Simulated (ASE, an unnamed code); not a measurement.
## Random fcc alloy of Ir and Pd (108 atoms): a short ab initio trajectory

How do the atoms of random fcc alloy of Ir and Pd (108 atoms) move, and what local order do they keep?

Calculated with the unnamed code; Kohn-Sham DFT, PBE, PAW (set soft_2), plane waves.

## (1) Starting point

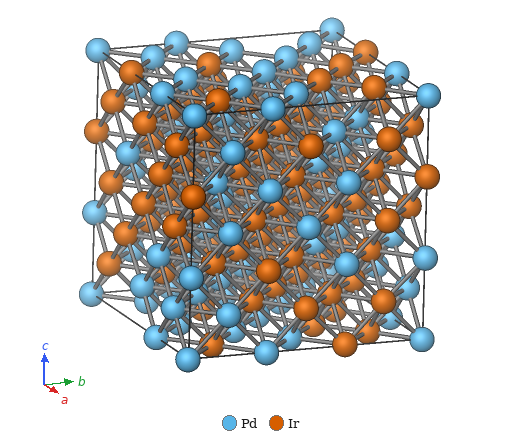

Start, viewed slightly off an axis; palladium blue, iridium orange. Some periodic images of atoms are drawn too.

The cell holds 108 atoms: 40 Pd and 68 Ir. Its edges and angles: a = 11.574 Å, b = 11.574 Å, c = 11.574 Å, α = 90.0°, β = 90.0°, γ = 90.0°. It derives from Ir (fcc) and Pd, repeated 3×3×3. Fcc Ir, 3 x 3 x 3 conventional cells, 40 of 108 Ir sites given to Pd at random (x = 0.370), lattice by Vegard's rule (a = 3.858 Å); not relaxed, displaced by a Gaussian of 0.02 Å.

Before any run, some limits are plain. The host structure and its lattice constant were typed by rule, without a check against the phase diagram. No spin–orbit coupling is included, so levels derived from the heavy atoms are approximate.

## (2) Dynamics started at 300 K

A Nosé–Hoover thermostat steers the temperature while disturbing the dynamics little. The time step is 2.0 fs.

The input, input.yaml:

```yaml
crystal:
  lattice:
    - [11.5737, 0.0, 0.0]
    - [0.0, 11.5737, 0.0]
    - [0.0, 0.0, 11.5737]
  atoms:
    - { symbol: Pd, position: [0.99668, 0.99857, 0.99676] }
    - { symbol: Pd, position: [0.9976, 0.16719, 0.16536] }
    - { symbol: Ir, position: [0.16478, 0.00037, 0.16679] }
    - { symbol: Pd, position: [0.167, 0.16431, 0.99962] }
    - { symbol: Pd, position: [0.99986, 0.00217, 0.33149] }
    - { symbol: Pd, position: [0.00063, 0.16532, 0.5007] }
    - { symbol: Ir, position: [0.16914, 0.99852, 0.50043] }
    - { symbol: Ir, position: [0.16634, 0.1651, 0.33173] }
    - { symbol: Ir, position: [0.0005, 0.001, 0.66515] }
    - { symbol: Pd, position: [0.00318, 0.16438, 0.83398] }
    - { symbol: Ir, position: [0.16618, 0.99827, 0.83189] }
    - { symbol: Ir, position: [0.16636, 0.16669, 0.66334] }
    - { symbol: Pd, position: [0.9991, 0.33304, 0.99872] }
    - { symbol: Ir, position: [7.0e-05, 0.49741, 0.1665] }
    - { symbol: Pd, position: [0.16697, 0.33739, 0.16638] }
    - { symbol: Pd, position: [0.16891, 0.49859, 0.99853] }
    - { symbol: Ir, position: [0.00078, 0.33264, 0.33376] }
    - { symbol: Pd, position: [0.00113, 0.49952, 0.49942] }
    - { symbol: Ir, position: [0.16608, 0.33432, 0.49943] }
    - { symbol: Ir, position: [0.16724, 0.50027, 0.33353] }
    - { symbol: Pd, position: [0.99872, 0.33089, 0.66207] }
    - { symbol: Ir, position: [0.99996, 0.49963, 0.83165] }
    - { symbol: Ir, position: [0.16886, 0.33349, 0.83431] }
    - { symbol: Pd, position: [0.16188, 0.49981, 0.66843] }
    - { symbol: Ir, position: [0.99785, 0.66891, 0.00412] }
    - { symbol: Ir, position: [0.99782, 0.82911, 0.16734] }
    - { symbol: Ir, position: [0.16584, 0.66786, 0.16533] }
    - { symbol: Pd, position: [0.16821, 0.83317, 0.0002] }
    - { symbol: Pd, position: [0.00339, 0.66536, 0.3347] }
    - { symbol: Ir, position: [0.00124, 0.83553, 0.49953] }
    - { symbol: Ir, position: [0.16849, 0.66611, 0.49739] }
    - { symbol: Ir, position: [0.1678, 0.83413, 0.33704] }
    - { symbol: Pd, position: [0.00074, 0.66517, 0.66869] }
    - { symbol: Ir, position: [0.0007, 0.83305, 0.83286] }
    - { symbol: Pd, position: [0.16744, 0.66554, 0.83493] }
    - { symbol: Ir, position: [0.16591, 0.83292, 0.66531] }
    - { symbol: Ir, position: [0.33423, 0.00283, 0.99591] }
    - { symbol: Ir, position: [0.33085, 0.16358, 0.16517] }
    - { symbol: Pd, position: [0.50572, 0.00104, 0.16715] }
    - { symbol: Pd, position: [0.50007, 0.16615, 0.00021] }
    - { symbol: Ir, position: [0.33021, 0.99862, 0.33358] }
    - { symbol: Ir, position: [0.32789, 0.16784, 0.50072] }
    - { symbol: Ir, position: [0.49973, 0.0007, 0.50278] }
    - { symbol: Ir, position: [0.50023, 0.16537, 0.33098] }
    - { symbol: Pd, position: [0.33163, 0.9989, 0.6643] }
    - { symbol: Ir, position: [0.33426, 0.16903, 0.83388] }
    - { symbol: Ir, position: [0.49712, 0.99743, 0.83284] }
    - { symbol: Ir, position: [0.49885, 0.16462, 0.66423] }
    - { symbol: Ir, position: [0.33214, 0.33463, 0.00023] }
    - { symbol: Pd, position: [0.33697, 0.49993, 0.16607] }
    - { symbol: Pd, position: [0.50048, 0.33295, 0.16969] }
    - { symbol: Pd, position: [0.49904, 0.50224, 0.00234] }
    - { symbol: Pd, position: [0.33586, 0.33505, 0.33355] }
    - { symbol: Ir, position: [0.33379, 0.49814, 0.49938] }
    - { symbol: Pd, position: [0.49828, 0.33281, 0.50253] }
    - { symbol: Ir, position: [0.50003, 0.50186, 0.332] }
    - { symbol: Ir, position: [0.33578, 0.33442, 0.66915] }
    - { symbol: Ir, position: [0.33641, 0.49705, 0.83281] }
    - { symbol: Pd, position: [0.4994, 0.33323, 0.83635] }
    - { symbol: Ir, position: [0.49789, 0.49887, 0.66704] }
    - { symbol: Pd, position: [0.33423, 0.66468, 0.00082] }
    - { symbol: Ir, position: [0.33383, 0.83349, 0.16891] }
    - { symbol: Ir, position: [0.49919, 0.66379, 0.1675] }
    - { symbol: Ir, position: [0.49754, 0.83093, 0.99936] }
    - { symbol: Ir, position: [0.33349, 0.66494, 0.33186] }
    - { symbol: Ir, position: [0.32996, 0.82958, 0.50034] }
    - { symbol: Ir, position: [0.50018, 0.669, 0.49838] }
    - { symbol: Pd, position: [0.49985, 0.83171, 0.33442] }
    - { symbol: Ir, position: [0.33111, 0.66593, 0.6654] }
    - { symbol: Pd, position: [0.33319, 0.8345, 0.83337] }
    - { symbol: Ir, position: [0.50068, 0.66704, 0.82975] }
    - { symbol: Pd, position: [0.49706, 0.83286, 0.67012] }
    - { symbol: Pd, position: [0.66753, 0.99863, 0.99958] }
    - { symbol: Pd, position: [0.66498, 0.1653, 0.1687] }
    - { symbol: Pd, position: [0.83513, 0.99813, 0.16579] }
    - { symbol: Ir, position: [0.83341, 0.16725, 0.00044] }
    - { symbol: Pd, position: [0.66801, 0.99934, 0.33432] }
    - { symbol: Ir, position: [0.6655, 0.16434, 0.50156] }
    [... 24 atom lines left out ...]
    - { symbol: Ir, position: [0.83397, 0.66648, 0.49974] }
    - { symbol: Ir, position: [0.83066, 0.83271, 0.33485] }
    - { symbol: Pd, position: [0.66479, 0.666, 0.6654] }
    - { symbol: Pd, position: [0.66523, 0.83424, 0.83199] }
    - { symbol: Pd, position: [0.83385, 0.6684, 0.83339] }
    - { symbol: Ir, position: [0.83236, 0.8355, 0.66784] }
kpoints:
  mp_grid: { grid: [1, 1, 1] }
hamiltonian:
  xc: pbe
scf:
  occupations: { method: fermi_dirac, width: 0.1 }
output:
  forces: true
md:
  timestep: 2.0
  n_steps: 55
  ensemble: nvt_nose_hoover
  temperature: 300
  initial_velocities: maxwell_boltzmann
  seed: 257
```

Started as:

```sh
dft run input.yaml --threads 32 --pin off --max-ram 143360MiB --backend cuda --events-out ev --progress --plain --runs-dir out
```

Numbers of over 12 decimals in the logs are rounded to 6 here.

Log:

```text
Warning: md: disabling space-group detection — thermal motion breaks the input geometry's symmetry, so no spatial operation reduces the k-mesh or symmetrises the density; time reversal is kept, so that k and −k are solved as one point where they differ and the mesh holds both, and exact exchange and, on two spinor components, a DFT+U term hold to it where the run has them: [...]
Engine: dft, aarch64-unknown-linux-gnu
Pseudopotentials: kind: paw
Pseudopotential: Pd, paw, valence charge 18, recommended cutoff 420 eV (normal), Pd.paw
Pseudopotential: Ir, paw, valence charge 17, recommended cutoff 420 eV (normal), Ir.paw
Functional definition: PBE
  parameter kappa = 0.804
  parameter beta = 0.066725
  exchange = pbe_x(kappa = kappa, mu = beta*pi^2/3)
  correlation = pbe_c(beta = beta)
device memory: the entry about to start is reckoned to put 5.7 GiB on a device that reports 182.5 GiB free
GPU FFT provider: cuFFT
GPU libraries: cuBLAS 13.8.1, cuFFT 12.4.0, cuSOLVER 12.3.2
GPU matrix products: emulated (plane waves: as basis.precision tells), large ones in fixed point in workspaces of 1.00 GiB
Crystal: 108 atoms, lattice volume = 1550.303 Å³
Basis set: ecut = 420 eV, 30551 PW (Γ), exchange–correlation on 160×160×160 points (8 copies of the dense FFT grid, shifted against one another)
Bands: 1126, of which v1, the nominal top of the filled ones, is band 938 counted from 1 (937 counted from 0)
Symmetry: 1 space group operations
k-points: 1
Non-local potential: Pd, projectors of the file, l = 0: 2, l = 1: 2, l = 2: 2, l = 3: 1
Non-local potential: Ir, projectors of the file, l = 0: 3, l = 1: 2, l = 2: 2, l = 3: 1
PAW form: soft (Blöchl's): semilocal exchange-correlation on the pseudo side does not see the compensation charge
PAW one-centre angular grid: Pd, 590 points (default); XC on 64 Gauss nodes
PAW one-centre angular grid: Ir, 590 points (default); XC on 64 Gauss nodes
Initial density: superposition of atomic densities (neutral atoms: chi_scale 0, normalization atom), corrected by the library's trained network
Initial wavefunctions: pseudopotential atomic-orbital guess
GPU buffer pool allocated for 512000 grid points (all kernels)
GPU transforms: local potential and band sums: pruned to the plane-wave sphere, on 80×80×80
Functional: x = pbe(κ = 0.804, μ = 0.219515), c = pbe(β = 0.066725)
SCF iter   1: F=—  HF=-1090509.340880 eV  |F-HF|=—  |Δ(HF+E_count)|=         —  Δρ=1.21e-2  dr2=6.09e0  ethr=1.77e-3  ⟨swp⟩=5.0  Hψ=3811  notcnv=0  defer=57
preconditioner: auto → Kerker (q_TF=auto, 2.816 Å⁻¹)  [metal: Δε(μ)=0.014 eV  Ē_g=7.433 eV  σ=0.100 eV  W_gap=0.03  n_scr=586 (ndim 8)  ℏωp=30.0 eV  f_vac=0.000  D(μ)=123.22/eV (n_scr^D=1364)]
SCF iter   2: F=—  HF=-1090509.165234 eV  |F-HF|=—  |Δ(HF+E_count)|=   1.76e-1  Δρ=5.96e-3  dr2=2.02e0  ethr=3.25e-4  ⟨swp⟩=1.0  Hψ=1295  notcnv=0  defer=70
SCF iter   3: F=—  HF=-1090509.116061 eV  |F-HF|=—  |Δ(HF+E_count)|=   4.92e-2  Δρ=8.61e-4  dr2=1.15e-1  ethr=1.07e-4  ⟨swp⟩=1.0  Hψ=1039  notcnv=0  defer=70
SCF iter   4: F=—  HF=-1090509.127380 eV  |F-HF|=—  |Δ(HF+E_count)|=   1.13e-2  Δρ=3.16e-4  dr2=1.10e-2  ethr=6.12e-6  ⟨swp⟩=1.0  Hψ=1039  notcnv=0  defer=70
SCF iter   5: F=—  HF=-1090509.090605 eV  |F-HF|=—  |Δ(HF+E_count)|=   3.68e-2  Δρ=1.01e-4  dr2=5.70e-4  ethr=5.89e-7  ⟨swp⟩=2.0  Hψ=1044  notcnv=0  defer=70
SCF iter   6: F=—  HF=-1090509.090602 eV  |F-HF|=—  |Δ(HF+E_count)|=   3.22e-6  Δρ=2.50e-5  dr2=1.90e-5  ethr=3.04e-8  ⟨swp⟩=1.0  Hψ=1039  notcnv=0  defer=70
SCF iter   7: F=—  HF=-1090509.108550 eV  |F-HF|=—  |Δ(HF+E_count)|=   1.79e-2  Δρ=1.15e-5  dr2=6.56e-6  ethr=1.01e-9  ⟨swp⟩=2.0  Hψ=1950  notcnv=0  defer=70
SCF iter   8: F=—  HF=-1090509.108549 eV  |F-HF|=—  |Δ(HF+E_count)|=   3.74e-7  Δρ=2.75e-6  dr2=2.63e-7  ethr=3.50e-10  ⟨swp⟩=1.0  Hψ=1039  notcnv=0  defer=70
SCF iter   9: F=-1090509.108549 eV  HF=-1090509.108549 eV  |F-HF|=5.19e-8  |Δ(HF+E_count)|=   3.12e-8  Δρ=7.94e-7  dr2=5.51e-8  ethr=5.33e-12  ⟨swp⟩=3.0  Hψ=2951  notcnv=0
SCF 1 converged in 9 iterations: F = -1090509.108549 eV  dr2 = 5.51e-8
  greatest PAW one-centre occupation: 1.000 electrons in one spin orbital (limit 2), on the Ir atom at site 64 (counted from 0), in its partial waves of l = 0
md step     0: t =     0.00 fs  T =   300.0 K  F+E_penalty+E_count = -1090509.10854938 eV  E_kin = 4.149246 eV  conserved = -1090504.95930341 eV  (9 SCF iters)
[... from here on, the SCF cycles and remarks between the steps are left out ...]
md step     1: t =     2.00 fs  T =   298.4 K  F+E_penalty+E_count = -1090509.08630173 eV  E_kin = 4.127043 eV  conserved = -1090504.95926046 eV  (7 SCF iters)
md step     2: t =     4.00 fs  T =   295.9 K  F+E_penalty+E_count = -1090509.05202917 eV  E_kin = 4.092847 eV  conserved = -1090504.95920515 eV  (7 SCF iters)
md step     3: t =     6.00 fs  T =   292.7 K  F+E_penalty+E_count = -1090509.00664557 eV  E_kin = 4.047597 eV  conserved = -1090504.95913802 eV  (7 SCF iters)
md step     4: t =     8.00 fs  T =   288.7 K  F+E_penalty+E_count = -1090508.95125510 eV  E_kin = 3.992428 eV  conserved = -1090504.95906097 eV  (7 SCF iters)
md step     5: t =    10.00 fs  T =   284.0 K  F+E_penalty+E_count = -1090508.88712114 eV  E_kin = 3.928644 eV  conserved = -1090504.95897519 eV  (2 SCF iters)
md step     6: t =    12.00 fs  T =   278.9 K  F+E_penalty+E_count = -1090508.81563170 eV  E_kin = 3.857672 eV  conserved = -1090504.95888336 eV  (3 SCF iters)
md step     7: t =    14.00 fs  T =   273.4 K  F+E_penalty+E_count = -1090508.73826147 eV  E_kin = 3.781031 eV  conserved = -1090504.95878851 eV  (2 SCF iters)
md step     8: t =    16.00 fs  T =   267.5 K  F+E_penalty+E_count = -1090508.65653280 eV  E_kin = 3.700287 eV  conserved = -1090504.95869276 eV  (3 SCF iters)
md step     9: t =    18.00 fs  T =   261.5 K  F+E_penalty+E_count = -1090508.57197511 eV  E_kin = 3.617011 eV  conserved = -1090504.95860055 eV  (2 SCF iters)
md step    10: t =    20.00 fs  T =   255.4 K  F+E_penalty+E_count = -1090508.48608572 eV  E_kin = 3.532742 eV  conserved = -1090504.95851420 eV  (7 SCF iters)
md step    11: t =    22.00 fs  T =   249.4 K  F+E_penalty+E_count = -1090508.40029124 eV  E_kin = 3.448948 eV  conserved = -1090504.95843350 eV  (3 SCF iters)
md step    12: t =    24.00 fs  T =   243.4 K  F+E_penalty+E_count = -1090508.31591283 eV  E_kin = 3.366986 eV  conserved = -1090504.95836046 eV  (2 SCF iters)
md step    13: t =    26.00 fs  T =   237.7 K  F+E_penalty+E_count = -1090508.23413527 eV  E_kin = 3.288073 eV  conserved = -1090504.95829752 eV  (3 SCF iters)
md step    14: t =    28.00 fs  T =   232.3 K  F+E_penalty+E_count = -1090508.15598119 eV  E_kin = 3.213261 eV  conserved = -1090504.95824660 eV  (3 SCF iters)
md step    15: t =    30.00 fs  T =   227.3 K  F+E_penalty+E_count = -1090508.08229197 eV  E_kin = 3.143421 eV  conserved = -1090504.95820891 eV  (2 SCF iters)
md step    16: t =    32.00 fs  T =   222.6 K  F+E_penalty+E_count = -1090508.01371547 eV  E_kin = 3.079226 eV  conserved = -1090504.95818407 eV  (3 SCF iters)
md step    17: t =    34.00 fs  T =   218.4 K  F+E_penalty+E_count = -1090507.95070106 eV  E_kin = 3.021154 eV  conserved = -1090504.95816990 eV  (2 SCF iters)
md step    18: t =    36.00 fs  T =   214.7 K  F+E_penalty+E_count = -1090507.89350264 eV  E_kin = 2.969483 eV  conserved = -1090504.95816667 eV  (3 SCF iters)
md step    19: t =    38.00 fs  T =   211.4 K  F+E_penalty+E_count = -1090507.84218928 eV  E_kin = 2.924303 eV  conserved = -1090504.95817476 eV  (2 SCF iters)
md step    20: t =    40.00 fs  T =   208.6 K  F+E_penalty+E_count = -1090507.79666211 eV  E_kin = 2.885541 eV  conserved = -1090504.95819245 eV  (7 SCF iters)
md step    21: t =    42.00 fs  T =   206.3 K  F+E_penalty+E_count = -1090507.75667737 eV  E_kin = 2.852977 eV  conserved = -1090504.95821656 eV  (3 SCF iters)
md step    22: t =    44.00 fs  T =   204.3 K  F+E_penalty+E_count = -1090507.72187421 eV  E_kin = 2.826273 eV  conserved = -1090504.95824446 eV  (2 SCF iters)
md step    23: t =    46.00 fs  T =   202.8 K  F+E_penalty+E_count = -1090507.69180539 eV  E_kin = 2.805004 eV  conserved = -1090504.95827538 eV  (3 SCF iters)
[...]
md step    48: t =    96.00 fs  T =   235.8 K  F+E_penalty+E_count = -1090507.72606109 eV  E_kin = 3.261209 eV  conserved = -1090504.95824487 eV  (3 SCF iters)
md step    49: t =    98.00 fs  T =   239.5 K  F+E_penalty+E_count = -1090507.75743672 eV  E_kin = 3.312352 eV  conserved = -1090504.95825840 eV  (2 SCF iters)
md step    50: t =   100.00 fs  T =   243.3 K  F+E_penalty+E_count = -1090507.79021497 eV  E_kin = 3.364553 eV  conserved = -1090504.95827506 eV  (7 SCF iters)
md step    51: t =   102.00 fs  T =   247.1 K  F+E_penalty+E_count = -1090507.82394821 eV  E_kin = 3.417319 eV  conserved = -1090504.95829438 eV  (3 SCF iters)
md step    52: t =   104.00 fs  T =   250.9 K  F+E_penalty+E_count = -1090507.85814302 eV  E_kin = 3.470118 eV  conserved = -1090504.95831411 eV  (2 SCF iters)
md step    53: t =   106.00 fs  T =   254.7 K  F+E_penalty+E_count = -1090507.89226717 eV  E_kin = 3.522383 eV  conserved = -1090504.95833571 eV  (3 SCF iters)
md step    54: t =   108.00 fs  T =   258.4 K  F+E_penalty+E_count = -1090507.92575701 eV  E_kin = 3.573527 eV  conserved = -1090504.95835937 eV  (2 SCF iters)
md step    55: t =   110.00 fs  T =   261.9 K  F+E_penalty+E_count = -1090507.95802569 eV  E_kin = 3.622942 eV  conserved = -1090504.95838493 eV  (7 SCF iters)
SCF converged after 7 iterations
Free energy (F): -1090507.958026 eV
Harris-Foulkes:  -1090507.958026 eV  (|F-HF|=1.07e-8)
Internal energy: -1090504.131233 eV  (E = F + TS)
E sigma→0 (E₀):  -1090506.044629 eV
Entropy (-TS):   -3.826793 eV (-35.433 meV/atom)
Fermi energy:    23.518584 eV
--- Per-component energies (eV) ---
  E_band       = -11047.058471
  E_kinetic    = 62932.098561
  E_local      = -142951.477586  (includes V_loc(G=0)·N_el)
  E_nonlocal   = 13620.284703
  E_hartree    = 56593.015519
  E_xc         = -24995.843768
  E_vxc        = -28909.838902  (∫ρ·V_xc dr)
  E_paw        = -777188.676193  (= ΣΔE_a)
  E_vpaw       = -28924.173361  (= ΣTr[D̂ρ^β])
  E_aug_tail   = 0.012395  (compensation charges beyond the density's cutoff)
  E_ewald      = -278513.544864
  E_smearing   = -3.826793  (= −TS)
  E_closure    = -0.000000  (closes the sum)
  Σ components = -1090507.958026   (vs F -1090507.958026, Δ=0.00e0)
--- Forces (eV/Å), atoms counted from 1 ---
[... 108 lines of forces left out ...]
  max |Σ_I F_I| component: 3.53e-5 eV/Å
--- MD trajectory: 55 steps, t = 0.0 → 110.0 fs ---
  final state: T = 261.9 K   F+E_penalty+E_count = -1090507.95802569 eV   E_kin = 3.622942 eV
  conserved energy: peak-to-peak 1.137e-3 eV (1.053e-5 eV/atom) over 110.0 fs
```

Wall time 24 s (1 × NVIDIA GB200 with 32 threads of Arm Neoverse V2, shared host); peak memory 1.3 GiB.

In the SCF lines HF is the Harris–Foulkes energy and dr2 the Hartree energy of the density residual, in eV; the loop may stop once dr2 is under the threshold and the program's other checks hold. Hψ counts applications of the Hamiltonian.

That memory is the host's; the program planned up to 5.7 GiB on the GPU. Forces of this run were stored rounded, and per-atom blocks of the log weren't kept.

The program notes that it switched symmetry off.

Rows from the run:

| time (fs) | T (K) | potential (meV/atom) | conserved (meV/atom) |
| --- | --- | --- | --- |
| 0.0 | 300 | 0.0 | 0.00 |
| 8.0 | 289 | 1.5 | 0.00 |
| 14.0 | 273 | 3.4 | 0.00 |
| 22.0 | 249 | 6.6 | 0.01 |
| 30.0 | 227 | 9.5 | 0.01 |
| 36.0 | 215 | 11.3 | 0.01 |
| 44.0 | 204 | 12.8 | 0.01 |
| 52.0 | 200 | 13.7 | 0.01 |
| 58.0 | 200 | 14.1 | 0.01 |
| 66.0 | 202 | 14.4 | 0.01 |
| 74.0 | 207 | 14.5 | 0.01 |
| 80.0 | 212 | 14.3 | 0.01 |
| 88.0 | 222 | 13.8 | 0.01 |
| 96.0 | 236 | 12.8 | 0.01 |
| 102.0 | 247 | 11.9 | 0.01 |
| 110.0 | 262 | 10.7 | 0.01 |

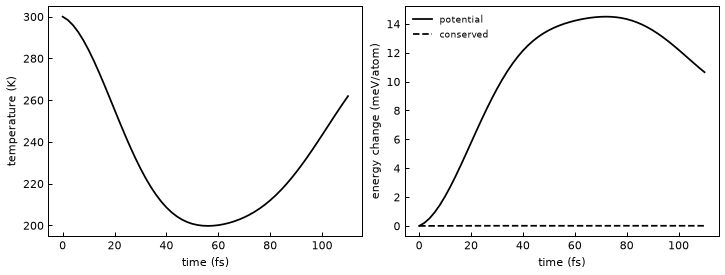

Temperature and energies against time.

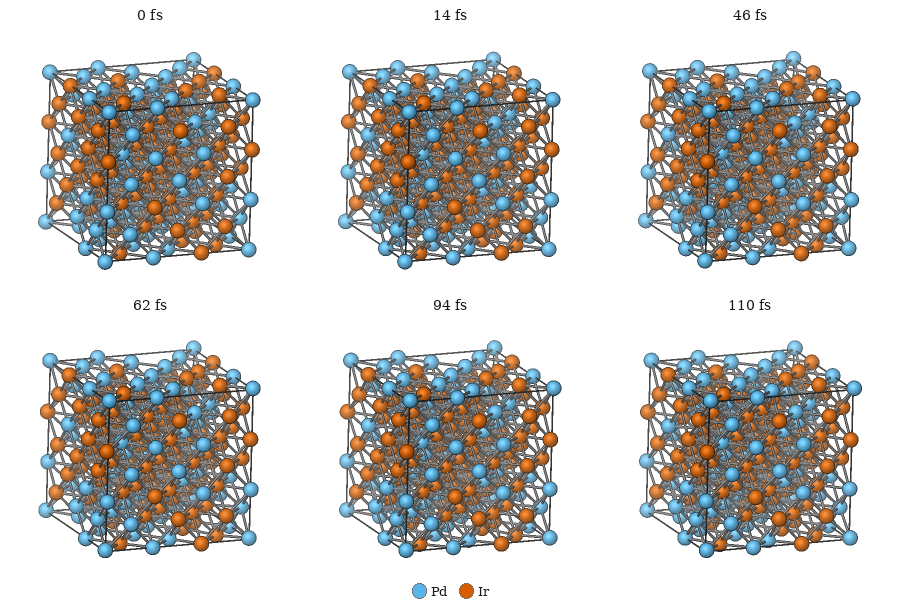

6 frames of the run.

Mean square displacement from the first frame to the last: Pd 0.010 Å², Ir 0.014 Å².

The mean square displacement by time lag:

| time lag (fs) | Ir (Å²) | Pd (Å²) |
| --- | --- | --- |
| 2.0 | 1.3e-5 | 1.9e-5 |
| 4.0 | 5.1e-5 | 7.6e-5 |
| 8.0 | 2.0e-4 | 3.0e-4 |
| 10.0 | 3.1e-4 | 4.6e-4 |
| 14.0 | 6.0e-4 | 8.8e-4 |
| 16.0 | 7.8e-4 | 0.00114 |
| 20.0 | 0.00120 | 0.00174 |
| 24.0 | 0.00169 | 0.00242 |
| 26.0 | 0.00196 | 0.00280 |
| 30.0 | 0.00256 | 0.00359 |
| 32.0 | 0.00287 | 0.00400 |
| 38.0 | 0.00390 | 0.00529 |
| 40.0 | 0.00426 | 0.00572 |
| 42.0 | 0.00463 | 0.00615 |
| 46.0 | 0.00539 | 0.00701 |
| 48.0 | 0.00578 | 0.00742 |
| 52.0 | 0.00655 | 0.00821 |
| 56.0 | 0.00733 | 0.00895 |

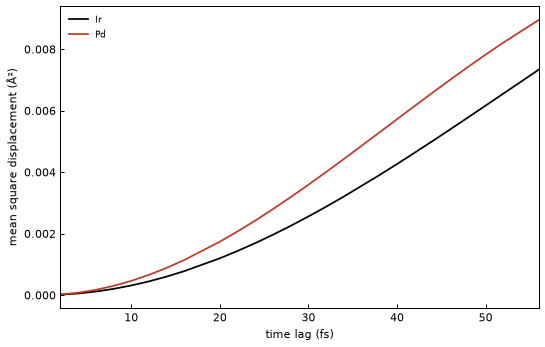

Mean square displacement against time lag.

Over the second half of 110 fs the temperature averages 222 K, rising from about 201 to 251 K (means over the first and last quarter of that half). The conserved energy stays within 0.011 meV/atom, peak to peak. From first frame to last Ir has the largest mean square displacement, 0.014 Å² at the end; the farthest move is 0.23 Å. The mean temperature of 222 K lies well off the 300 K of the input, so the thermostat hasn't yet brought the run to equilibrium. The run spans 0.11 ps, too short for its means to be equilibrium values.

(Part 1 of 2 ends here.)

[Logs are printed without paths, hosts, clocks, repeated set-up lines and the standing remarks that a program may print on its own settings, such as how far it seeks lower states.]

[Hosts, paths, dates, database ids (printed as entryN), source tags and the programs' standing remarks are cut or masked in the printed files.]
